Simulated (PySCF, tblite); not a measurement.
# C4H11ClO2Si2: geometry, infrared bands and NMR shifts

Wanted: the infrared bands and NMR shifts of C4H11ClO2Si2 (`C[C@H](Cl)/C(=C/O[SiH3])O[SiH3]`), by calculation.

The runs use tblite 0.8.0 and PySCF 2.14.0, with density-fitted response routines of our own; the level of theory stands in each step. All values are computed, except where a source is named. Atoms are numbered from 0 throughout.

## Step 1: The molecule as given

20 atoms, charge 0, multiplicity 1; geometry from: force field or distance geometry start.

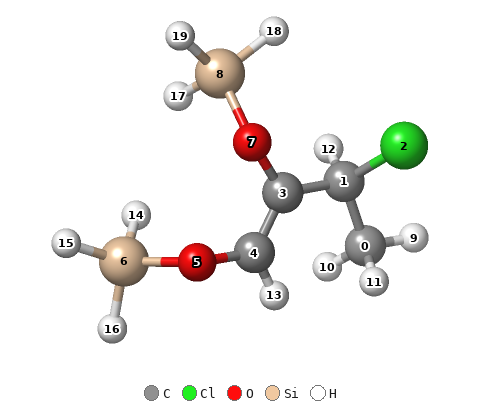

As it starts; carbon grey, chlorine green, oxygen red, silicon light orange, hydrogen white, atoms numbered.

## Step 2: Optimising the geometry with GFN2-xTB

Job settings and geometry (Å):

```
{"job": {"kind": "relax", "xc": "GFN2-xTB", "basis": "xTB"}, "charge": 0, "multiplicity": 1}
C     -2.438000    -0.954400    -0.192000
C     -1.793300     0.422200    -0.227600
Cl    -2.632500     1.574300    -1.226300
C     -0.378800     0.303500    -0.683500
C      0.155400    -0.888800    -0.989600
O      1.483700    -0.981000    -1.428600
Si     2.613100    -1.443500    -0.168400
O      0.442000     1.398200    -0.781600
Si     0.869200     2.383200     0.566000
H     -3.532600    -0.851600     0.092500
H     -1.917500    -1.663200     0.483700
H     -2.378000    -1.355400    -1.227500
H     -1.734300     0.741000     0.854300
H     -0.401000    -1.811300    -0.944900
H      2.058800    -0.895800     1.111800
H      3.968700    -1.003100    -0.417800
H      2.646300    -2.918400    -0.097000
H      1.325700     1.492500     1.656500
H     -0.312400     3.156600     1.039600
H      1.950400     3.305800     0.167800
```

On the command line:

```sh
OMP_NUM_THREADS=1 python probes_run.py task.json out
```

The driver reads the jobs from task.json and runs them one after another.

**Question.** This job is followed by: GFN2-xTB harmonic vibrations, gas phase; GIAO PBE0/pcSseg-1 NMR shielding, non-relativistic, gas phase. Predict these results of the whole session: strongest single infrared mode (GFN2-xTB); zero-point energy (GFN2-xTB); 13C shifts against TMS (PBE0/pcSseg-1); 1H shifts against TMS (PBE0/pcSseg-1); 35Cl shifts against HCl (PBE0/pcSseg-1); 17O shifts against H2O (PBE0/pcSseg-1); 29Si shifts against TMS (PBE0/pcSseg-1).

As calculated:

```
                                 quantity                             value
strongest single infrared mode (GFN2-xTB)              835 cm⁻¹, 410 km/mol
             zero-point energy (GFN2-xTB)                     85.1 kcal/mol
   13C shifts against TMS (PBE0/pcSseg-1)      142.9, 134.5, 61.2, 22.8 ppm
    1H shifts against TMS (PBE0/pcSseg-1)  6.15, 5.16, 5.13, 4.57, 1.69 ppm
  35Cl shifts against HCl (PBE0/pcSseg-1)                           222 ppm
   17O shifts against H2O (PBE0/pcSseg-1)                    72.7, 63.2 ppm
  29Si shifts against TMS (PBE0/pcSseg-1)                  -36.9, -42.3 ppm
```

**Reading.** Relaxing lowered the energy by 1.201 eV in 228 steps; the bonded pair that moved most is O5–Si6, from 1.754 to 1.636 Å. No mode is imaginary among the 54: a minimum at this level. The strongest single mode, at 835 cm⁻¹, has its largest shares on H16, H15, H14 and H17 (the list is cut at 4 atoms). GFN2-xTB is a fitted tight-binding method: band positions and strengths are rough. Its intensities can rank the bands wrongly. The most deshielded hydrogen is H13 (hydrogen on an alkene carbon bearing oxygen), at 6.15 ppm: olefinic region. At PBE0/pcSseg-1: The largest span, 493 ppm, is at Cl2, where the paramagnetic term is -421 ppm.

Wall times with 20 atoms in the input: PBE0/pcSseg-1 NMR shielding in PySCF, 2.8 min, on one thread of Intel Xeon at 2.5 GHz. Time covers all that its run computed. The hosts were shared with other jobs.
